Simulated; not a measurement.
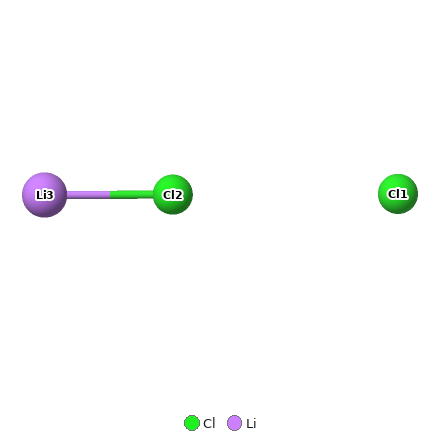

The system is Cl + ClLi, spin multiplicity 2; the picture shows the reference structure. The first coordinate is: distance Cl1–Cl2; the second: distance Cl2–Li3. Nothing is relaxed (the angle Cl1–Cl2–Li3 is fixed at 180 degrees). The scan uses a 17 × 17 grid. Points are written as (first, second). Energies: kcal/mol, counted from the lowest grid point. Energies and slopes of some neighbouring points disagree (a jump in structure or state, or too coarse a mesh). The calculation used UHF/def2-TZVPD.

Its coordinates:

```yaml
atoms:
  - { symbol: Cl, position_ang: [-3.6320, 0.0000, 0.0000] }
  - { symbol: Cl, position_ang: [0.0000, 0.0000, 0.0000] }
  - { symbol: Li, position_ang: [2.0670, 0.0000, 0.0000] }
```

Range: distance Cl1–Cl2 from 1.632 to 3.632 Å; distance Cl2–Li3 from 1.840 to 3.840 Å.

### Predict the map.

The lowest grid point is at (3.632 Å, 2.067 Å). It lies on the edge of the grid, but the force there points inwards, so the minimum lies inside the range. The highest grid point, (1.632 Å, 1.840 Å), lies 157 kcal/mol above the lowest.

```csv
"distance Cl2–Li3 ↓, distance Cl1–Cl2 →",1.632,1.766,1.962,2.191,2.444,2.718,3.008,3.313,3.632
3.679,125,84,66,71,60,55,54,54,54
3.367,126,85,67,64,52,47,45,45,45
3.069,128,86,68,56,42,37,35,34,35
2.787,130,89,69,47,33,27,24,24,24
2.523,133,92,68,39,23,16,14,13,13
2.281,137,96,65,32,16,8,5,4,4
2.067,144,103,65,30,12,5,1,0,0
1.894,153,113,70,33,15,7,4,3,3
```

The table holds every second grid line.

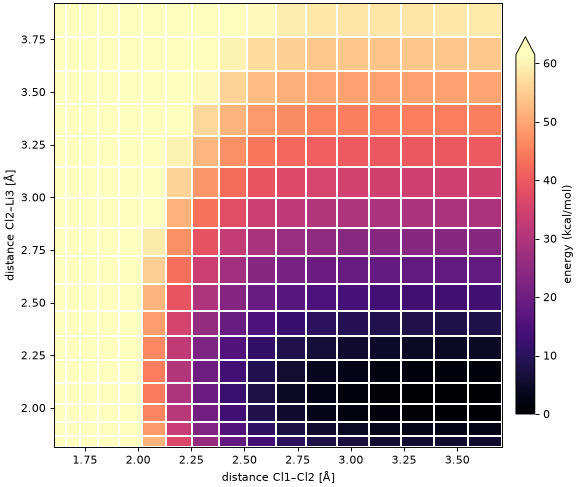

In the figure: one coloured cell a grid point, one colour for all values above the top of the scale.

Each point was launched as `dft run input.yaml --threads 1 --pin off --max-ram 2560MiB --backend cpu --events-out ev --progress --plain --runs-dir out`. The whole map (289 points run) took 26 min on 1 thread of Arm Neoverse V2, with other jobs on the host.
